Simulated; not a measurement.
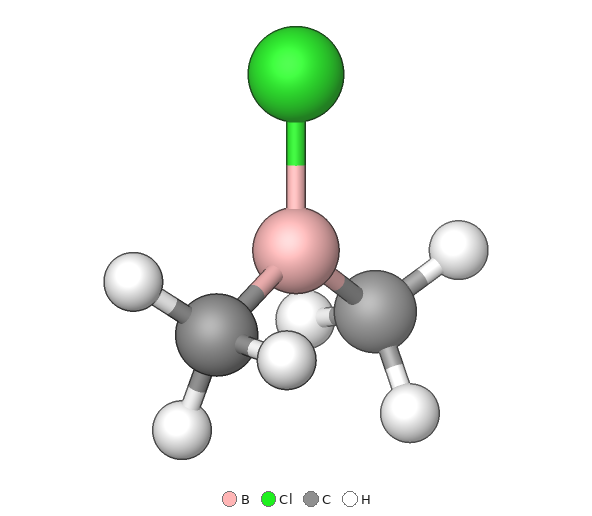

The picture shows a molecular structure as a ball-and-stick model.

The geometry was computed by an optimisation with PBE0-D4/def2-TZVP.

Give the formula.

C₂H₆BCl, 10 atoms: 2 carbon, 6 hydrogen, 1 boron and 1 chlorine.

Count the bonded pairs by element.

6 C–H, 2 C–B, 1 B–Cl. Sticks follow a distance rule.

How many sets of symmetry-equivalent atoms are there?

6: 1 B, 1 Cl, 2 C, 2 H, 2 H, 2 H.

More results for the same structure follow; atom numbers are the same in all pictures, views and colours differ.

**Shape**

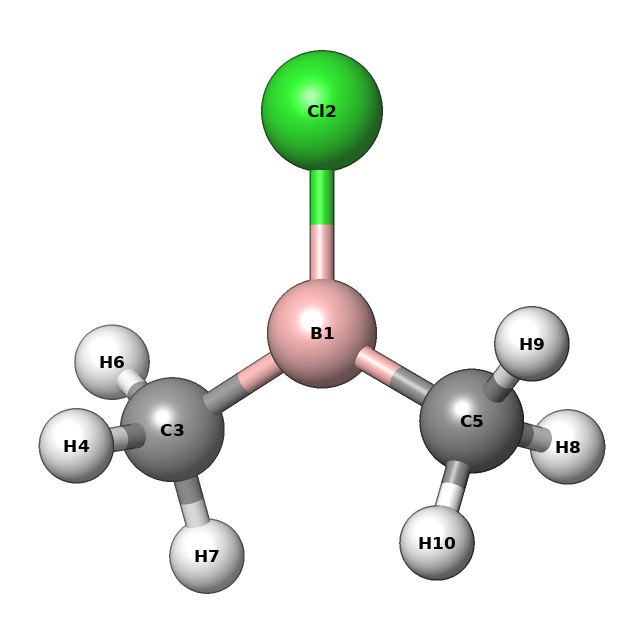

The atoms are numbered.

Which atoms are bonded, and how long are the bonds?

```
  bond  length (Å)
B1–Cl2       1.771
 B1–C3       1.558
 B1–C5       1.558
 C3–H4       1.099
 C3–H6       1.091
 C3–H7       1.093
 C5–H8       1.099
 C5–H9       1.091
C5–H10       1.093
```

**Vibrations**

Harmonic vibrations computed with RKS PBE0-D4/def2-TZVP at a stationary point of the same level.

List the wavenumbers.

24 modes: 57, 106, 294, 303, 364, 587, 689, 839, 842, 909, 1103, 1170, 1321, 1341, 1436, 1436, 1457, 1461, 3026, 3028, 3099, 3100, 3147, 3149 cm⁻¹.

**Electronic properties**

Properties computed with RKS r2SCAN0-D4/def2-TZVPP.

What is the dispersion correction?

−4.9 kJ/mol.

**Charges**

The questions are on Mulliken charges. Method: RKS PBE0-D4/def2-TZVP.

Which atom carries the highest charge (most positive or least negative)?

H4, H8 (0.15 e).

And the lowest?

C3, C5 (−0.42 e).

Give the Mulliken charges atom by atom.

```tsv
atom	value (e)
B1	0.14
Cl2	−0.15
C3	−0.42
H4	0.15
C5	−0.42
H6	0.14
H7	0.14
H8	0.15
H9	0.14
H10	0.14
```

**Dipole moment**

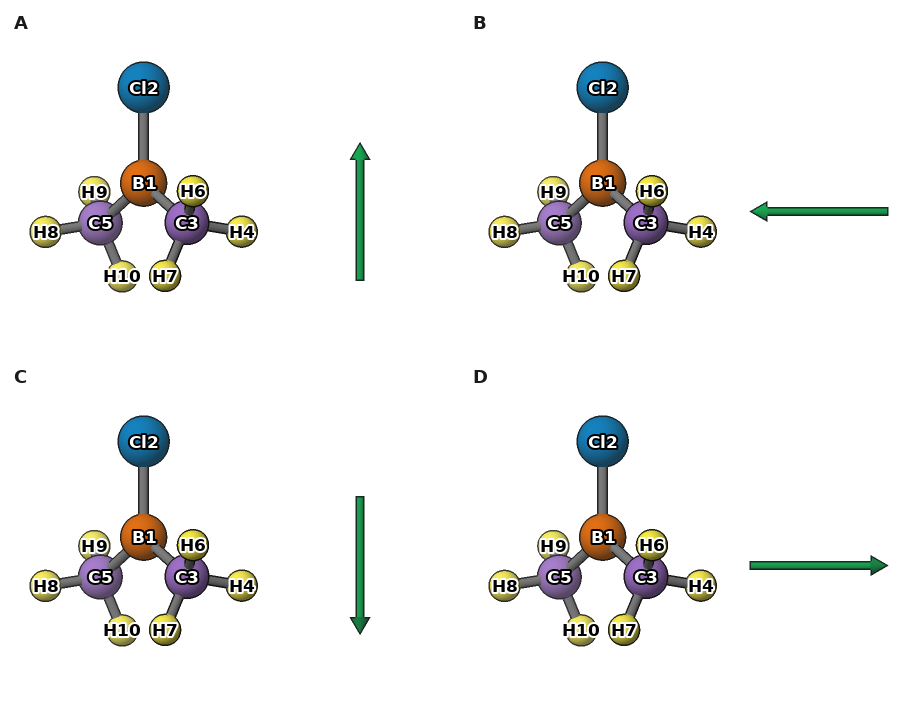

The same molecule four times, each with an arrow. Properties computed with RKS PBE0-D4/def2-TZVP.

Which arrow points along the dipole moment, from the negative to the positive end?

C. The dipole moment is 1.60 D; it points from the side of Cl2 to the side of H7, H10 (the outermost atoms at the two ends).

Mulliken values depend strongly on the basis set and can even reverse the polarity of a bond.

Wall-clock times with 10 atoms in the input: r2SCAN0-D4/def2-TZVPP, 3.4 s; PBE0-D4/def2-TZVP, 86 s; PBE0-D4/def2-TZVP vibrational analysis, 88 s. They ran on 4 threads of Arm Neoverse V1. Launch command: `dft run in.yaml --threads 4 --pin off --events-out ev --progress --plain --max-ram 9574MiB`. Each time covers all that its run computed. The hosts were shared, and the program was a development build.
